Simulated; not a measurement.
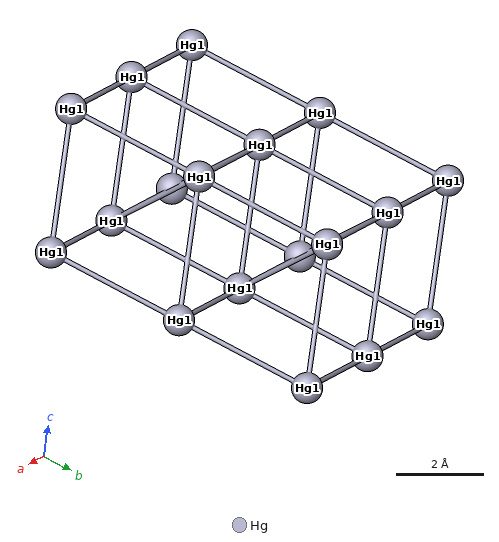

**Figure 1.** The structure (ball-and-stick view of the cell of the calculation, repeated 2 × 2 × 1, seen slightly off an axis; atoms are numbered from 1 in the order of the input). An atom can appear more than once, as a periodic image.

## Run report: Hg, single-point calculation

System: Hg (1 atom in the cell).
Method: DFT, r2SCAN, plane waves, PAW, spin-polarised.

The structure was made by a generator, so it may or may not be a known phase. Figures and captions count atoms from 1; the log counts them from 0 in places.

### Log
```
Engine: dft, x86_64-unknown-linux-gnu
Pseudopotentials: kind: paw
Pseudopotential: Hg, paw, valence charge 20, recommended cutoff 500 eV (meta_gga), Hg.paw
Functional definition: r2SCAN
  parameter k0 = 0.174
  parameter k1 = 0.065
  parameter a1 = 4.9479
  exchange = r2scan_x(k0 = k0, k1 = k1, a1 = a1)
  correlation = r2scan_c
Crystal: 1 atoms, lattice volume = 29.180 Å³
Basis set: ecut = 500 eV, 767 PW (Γ), exchange–correlation on 100×100×100 points (64 copies of the dense FFT grid, shifted against one another)
Bands: 15, of which v1, the nominal top of the filled ones, is band 10 counted from 1 (9 counted from 0)
Symmetry: 16 space group operations
Space group: I4/mmm (ITA 139), of the structure as read, at distance tolerance 3.1e-5 Å
Magnetic group: BNS 139.531 (UNI 1191), of the structure as read, at distance tolerance 3.1e-5 Å
k-points: 641 of 8000
Non-local potential: Hg, projectors of the file, l = 0: 3, l = 1: 2, l = 2: 2, l = 3: 1
PAW form: soft (Blöchl's): semilocal exchange-correlation on the pseudo side does not see the compensation charge
PAW frozen core: Hg, regenerated for the run's functional (the file was generated under x = pbe(κ = 0.804, μ = 0.2195149727645171), c = pbe(β = 0.06672455060314922))
PAW one-centre angular grid: Hg, 590 points (default); XC on 160 Gauss nodes
Initial density: superposition of atomic densities (chi_scale 0.1, normalization cell)
Starting moments: Σ|m| = 0.2 μB on 1 of 1 site
Initial wavefunctions: pseudopotential atomic-orbital guess
Functional: x = r2scan, c = r2scan; τ floored in thin density (d = 2e-4 eV/Å³)
iter 1 solved again at ethr=8.08e-5 eV; its pass at ethr=3.10e-3 eV (dr2=1.62e-2 eV) is discarded
SCF iter   1: F=—  HF=-13827.809668 eV  |F-HF|=—  |Δ(HF+E_count)|=         —  Δρ=1.21e-2 (↑1.21e-2 ↓7.99e-3)  dr2=1.60e-2  dr2_τ=2.14e-3  dr2_m=2.28e-2  M=0.006 μB ∫|m|=0.012 μB  β_m=0.30  ethr=8.08e-5  ⟨swp⟩=1.2  Hψ=136020  notcnv=0
preconditioner: auto → Kerker (q_TF=auto, 2.562 Å⁻¹)  [metal: Δε(μ)=0.020 eV  Ē_g=15.786 eV  σ=0.025 eV  W_gap=0.20  n_scr=12 (ndim 8)  ℏωp=23.8 eV  f_vac=0.000  D(μ)=0.18/eV (n_scr^D=0)]
spin=Collinear: Kerker preconditioning applied to the charge; magnetization (m = ρ↑ − ρ↓) channel mixes plain (no charge-response kernel on spin).
SCF iter   2: F=—  HF=-13827.813000 eV  |F-HF|=—  |Δ(HF+E_count)|=   3.33e-3  Δρ=8.68e-3 (↑8.68e-3 ↓5.88e-3)  dr2=9.49e-3  dr2_τ=2.50e-4  dr2_m=1.17e-2  M=0.005 μB ∫|m|=0.009 μB  β_m=0.30  ethr=7.98e-5  ⟨swp⟩=2.0  Hψ=25622  notcnv=0  κ⁻¹=1.0e0(r=1)
SCF iter   3: F=—  HF=-13827.815834 eV  |F-HF|=—  |Δ(HF+E_count)|=   2.83e-3  Δρ=4.99e-3 (↑4.62e-3 ↓4.99e-3)  dr2=6.49e-4  dr2_τ=9.15e-5  dr2_m=5.99e-3  M=0.003 μB ∫|m|=0.006 μB  β_m=0.30  ethr=4.74e-5  ⟨swp⟩=2.6  Hψ=32310  notcnv=0  κ⁻¹=1.5e-3(r=2)
SCF iter   4: F=—  HF=-13827.817406 eV  |F-HF|=—  |Δ(HF+E_count)|=   1.57e-3  Δρ=3.80e-3 (↑3.09e-3 ↓3.80e-3)  dr2=2.01e-4  dr2_τ=3.94e-5  dr2_m=3.08e-3  M=0.002 μB ∫|m|=0.005 μB  β_m=0.30  ethr=3.24e-6  ⟨swp⟩=2.2  Hψ=33561  notcnv=0  κ⁻¹=7.0e-4(r=3)
SCF iter   5: F=—  HF=-13827.818021 eV  |F-HF|=—  |Δ(HF+E_count)|=   6.15e-4  Δρ=2.46e-3 (↑2.41e-3 ↓2.46e-3)  dr2=5.86e-6  dr2_τ=1.77e-5  dr2_m=1.58e-3  M=0.002 μB ∫|m|=0.003 μB  β_m=0.30  ethr=1.01e-6  ⟨swp⟩=2.3  Hψ=30809  notcnv=0  κ⁻¹=2.1e-5(r=4)
SCF iter   6: F=—  HF=-13827.818330 eV  |F-HF|=—  |Δ(HF+E_count)|=   3.10e-4  Δρ=1.78e-3 (↑1.78e-3 ↓1.70e-3)  dr2=2.26e-6  dr2_τ=9.02e-6  dr2_m=8.12e-4  M=0.001 μB ∫|m|=0.003 μB  β_m=0.30  ethr=2.93e-8  ⟨swp⟩=2.0  Hψ=32033  notcnv=0  κ⁻¹=1.5e-6(r=5)
SCF iter   7: F=—  HF=-13827.818471 eV  |F-HF|=—  |Δ(HF+E_count)|=   1.41e-4  Δρ=1.25e-3 (↑1.25e-3 ↓1.25e-3)  dr2=5.49e-7  dr2_τ=4.62e-6  dr2_m=4.17e-4  M=0.001 μB ∫|m|=0.002 μB  β_m=0.31  ethr=1.13e-8  ⟨swp⟩=2.0  Hψ=32054  notcnv=0
Mixer restart at iter 7: flushing history
spin-set hold released at iteration 7 (site moments contracting): the magnetisation degrees of freedom join the quasi-Newton model from the next iteration; the mixer history was flushed
SCF iter   8: F=—  HF=-13827.818550 eV  |F-HF|=—  |Δ(HF+E_count)|=   7.93e-5  Δρ=8.91e-4 (↑8.81e-4 ↓8.91e-4)  dr2=2.73e-7  dr2_τ=2.35e-6  dr2_m=2.10e-4  M=0.000 μB ∫|m|=0.001 μB  β_m=0.36  ethr=2.75e-9  ⟨swp⟩=2.1  Hψ=32127  notcnv=0  κ⁻¹=1.0e0(r=1)
SCF iter   9: F=—  HF=-13827.818629 eV  |F-HF|=—  |Δ(HF+E_count)|=   7.89e-5  Δρ=2.38e-5 (↑1.19e-5 ↓2.38e-5)  dr2=2.61e-7  dr2_τ=1.24e-9  dr2_m=2.91e-8  M=-0.000 μB ∫|m|=0.000 μB  β_m=0.36  ethr=1.36e-9  ⟨swp⟩=3.0  Hψ=36223  notcnv=0  κ⁻¹=7.6e-5(r=2)
SCF iter  10: F=—  HF=-13827.818629 eV  |F-HF|=—  |Δ(HF+E_count)|=   1.54e-7  Δρ=8.49e-6 (↑4.93e-6 ↓8.49e-6)  dr2=4.10e-8  dr2_τ=2.00e-10  dr2_m=4.26e-9  M=-0.000 μB ∫|m|=0.000 μB  β_m=0.37  ethr=5.00e-10  ⟨swp⟩=2.6  Hψ=62667  notcnv=0  κ⁻¹=2.9e-5(r=3)
SCF iter  11: F=—  HF=-13827.818629 eV  |F-HF|=—  |Δ(HF+E_count)|=   3.68e-8  Δρ=3.31e-6 (↑3.31e-6 ↓3.08e-6)  dr2=7.31e-9  dr2_τ=1.32e-10  dr2_m=3.71e-10  M=-0.000 μB ∫|m|=0.000 μB  β_m=0.36  ethr=2.05e-10  ⟨swp⟩=3.3  Hψ=48372  notcnv=0  κ⁻¹=2.1e-6(r=4)
SCF iter  12: F=—  HF=-13827.818629 eV  |F-HF|=—  |Δ(HF+E_count)|=   7.43e-9  Δρ=8.25e-7 (↑8.25e-7 ↓7.52e-7)  dr2=2.07e-10  dr2_τ=7.56e-12  dr2_m=5.13e-11  M=0.000 μB ∫|m|=0.000 μB  β_m=0.37  ethr=3.66e-11  ⟨swp⟩=3.1  Hψ=50999  notcnv=0  κ⁻¹=1.5e-7(r=5)
SCF iter  13: F=—  HF=-13827.818629 eV  |F-HF|=—  |Δ(HF+E_count)|=  1.67e-10  Δρ=6.57e-7 (↑6.57e-7 ↓5.85e-7)  dr2=6.22e-11  dr2_τ=5.74e-12  dr2_m=4.79e-11  M=0.000 μB ∫|m|=0.000 μB  β_m=0.39  ethr=1.04e-12  ⟨swp⟩=2.0  Hψ=37790  notcnv=0  κ⁻¹=5.3e-8(r=6)
SCF iter  14: F=-13827.818629 eV  HF=-13827.818629 eV  |F-HF|=9.09e-12  |Δ(HF+E_count)|=  6.18e-10  Δρ=1.44e-7 (↑7.70e-8 ↓1.44e-7)  dr2=3.53e-12  dr2_τ=1.71e-13  dr2_m=9.00e-13  M=0.000 μB ∫|m|=0.000 μB  ethr=1.00e-12  ⟨swp⟩=2.8  Hψ=38262  notcnv=0
SCF 1 converged in 14 iterations: F = -13827.818629 eV  dr2 = 3.53e-12
  greatest PAW one-centre occupation: 1.001 electrons in one spin orbital (limit 2), on the Hg atom at site 0 (counted from 0), in its partial waves of l = 0
```

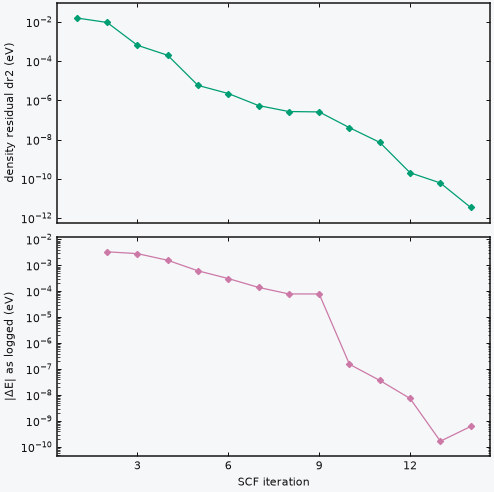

**Figure 2.** Convergence of the self-consistent field: density residual dr2 and size of the energy change against the SCF iteration. The residual falls at every step.

```
WARN: the starting moments were not kept: the SCF closed with an absolute magnetisation of 4.6e-7 μB, where they sum to 0.2 μB in size (1 site). That is at most 0.1 of that sum. Measured as dr2_m measures the in/out step, that magnetisation stands 5.9e-14 eV from none, at or under the dr2_threshold of 1.0e-7 eV: it is no larger than a step whose dr2_m would equal this threshold. The system may hold no moment; this SCF shows only that its start led to no more than that. To try another start: raise the starting moments (crystal.atoms[].spin, magnetization.per_species, magnetization.initial_magnetization, or on a non-collinear deck that types none of these the spinor_matrix: blocks that start its atoms; where the total moment is fixed, keep their sum and leave initial_magnetization as it is; typed ones take the place of any that the run laid by itself, positive ones on a crystal's lanthanoids without a Hubbard term where scf.initial_density.shell_occupations: [] is typed) or, if the notice of its spin-set hold's release reads "site moments contracting" or "site moments show no strong build", lengthen the hold (scf.mixing.spin_hold: { on: { confirm: 4 } }). Each may lead to a state that holds a moment. A second SCF, from the converged charge density, with the starting moments and any scf.initial_density.shell_occupations laid on it anew, would have followed, and was not run: the deck does not ask for one (magnetization.retry_lost_moments is false, the default). To let it run, set magnetization.retry_lost_moments: true and run the deck again, where that key's refused combinations let it; where memory then withholds it, that run's warning says so.
this state was not tested for a lower state beside it, because the mixer in use, unlike msr1, does not test its closes by its own steps (another_mixer; see scf.mixing.algorithm and scf.lower_state_search)
SCF converged after 14 iterations
Magnetization: 0.0000 μB (10.0000 up, 10.0000 down)
Absolute magnetization: 0.0000 μB (∫|ρ↑−ρ↓|, with the PAW one-centre terms)
Spin contamination: 0.0000 ħ² per cell (⟨S²⟩ above its minimum at these occupations)
Per-site moments (μB) at R_I (Å): [(6.55496500268746e-8, 1.3856731513610607)]
Free energy (F): -13827.818629 eV
Harris-Foulkes:  -13827.818629 eV  (|F-HF|=9.09e-12)
Internal energy: -13827.818237 eV  (E = F + TS)
E sigma→0 (E₀):  -13827.818433 eV
Entropy (-TS):   -0.000392 eV (-0.392 meV/atom)
Fermi energy:    10.994851 eV
--- Per-component energies (eV) ---
  E_band       = -474.849020
  E_kinetic    = 605.087188
  E_local      = -2827.428853  (includes V_loc(G=0)·N_el)
  E_nonlocal   = 74.268773
  E_hartree    = 1203.227415
  E_xc         = -208.076829
  E_vxc        = -289.928426  (∫ρ·V_xc dr)
  E_paw        = -9972.746385  (= ΣΔE_a)
  E_vpaw       = -463.670636  (= ΣTr[D̂ρ^β])
  E_aug_tail   = 0.000378  (compensation charges beyond the density's cutoff)
  E_vtau       = 20.367726  (kinetic-family band-sum trace: ∫τ·v_τ [+ j·A + Jᵃ·Aᵃ] dr)
  E_ewald      = -2702.000995
  E_core_change = -0.148928  (= ΣΔE_core)
  E_smearing   = -0.000392  (= −TS)
  E_closure    = -0.000000  (closes the sum)
  Σ components = -13827.818629   (vs F -13827.818629, Δ=0.00e0)
--- Forces (eV/Å), atoms counted from 1 ---
  atom   1  Hg    -0.00000000     0.00000000     0.00000000
  max |Σ_I F_I| component: 7.70e-33 eV/Å
--- Stress (GPa, compression-positive) ---
       -1.207998      -0.000000       0.000000
       -0.000000      -1.207998       0.000000
        0.000000       0.000000      -1.209210
  P = ⅓ Tr σ = -1.2084 GPa (-12.084 kbar)
--- Band table (eV; the first three rows and the last of 1282) ---
  k-point 0 ↑: bands = ["-105.8223", "-53.6460", "-53.6460", "-53.6460", "3.2866", "4.0304", "4.0304", "4.0310", "4.6257", "4.6264", "24.9070", "24.9107", "24.9107", "25.5317", "25.5359"]
  k-point 1 ↑: bands = ["-105.8222", "-53.6463", "-53.6461", "-53.6459", "3.3448", "4.0231", "4.0356", "4.0527", "4.6185", "4.6259", "24.2263", "24.6779", "24.7258", "25.3760", "25.5237"]
  k-point 2 ↑: bands = ["-105.8222", "-53.6474", "-53.6465", "-53.6459", "3.5083", "4.0021", "4.0579", "4.1179", "4.5981", "4.6266", "22.6776", "24.0898", "24.1869", "25.1473", "25.5016"]
  k-point 640 ↓: bands = ["-105.8215", "-53.6585", "-53.6585", "-53.6585", "3.6146", "3.6147", "4.9560", "4.9562", "4.9562", "12.6980", "14.8712", "14.8782", "14.8782", "20.4786", "20.4833"]
```

This output came from the following input.

### Input
```yaml
crystal:
  lattice:
    - [-1.9392106165, 1.9392106165, 1.9398969911]
    - [1.9392106165, -1.9392106165, 1.9398969911]
    - [1.9392106165, 1.9392106165, -1.9398969911]
  atoms:
    - { symbol: Hg, position: [0.0, 0.0, 0.0], spin: 0.2 }
basis:
  ecutwfc: 500
kpoints:
  mp_grid: { grid: [20, 20, 20] }
hamiltonian:
  xc: r2scan
scf:
  occupations: { method: fermi_dirac, width: 0.025 }
output:
  forces: true
  eigenvalues: true
  stress: true
magnetization:
  spin_polarized: true
```

Command:
```bash
dft run input.yaml --threads 1 --pin off --max-ram 2560MiB --backend cpu --events-out ev --progress --plain --runs-dir out
```

### Summary

- outcome: converged
- space group (tolerance 0.01 Å): Im-3m (229)
- electrons treated: 20
- free energy: −13827.8186 eV
- Fermi energy: 10.995 eV
- gap on the k-point mesh: none (metallic)
- net moment of the cell: 0.00 μB
- integrated absolute moment: 0.00 μB
- pressure: −1.21 GPa
- largest force (length of the vector): under 0.001 eV/Å
- hardware: 1 thread of Intel Xeon @ 2.50GHz (Skylake/Cascade Lake), 189 GiB of memory available, shared host
- wall time: 3.1 min
- peak memory: 0.85 GiB

### Remarks

Settings chosen away from the usual ones: magnetization set to {"spin_polarized": true}; scf.occupations.method set to fermi_dirac (from gaussian); scf.occupations.width set to 0.025 (from 0.1). Warnings of the run: some starting moments were not kept; the state was not tested for a lower one. Spin–orbit coupling is left out, which matters for Hg.
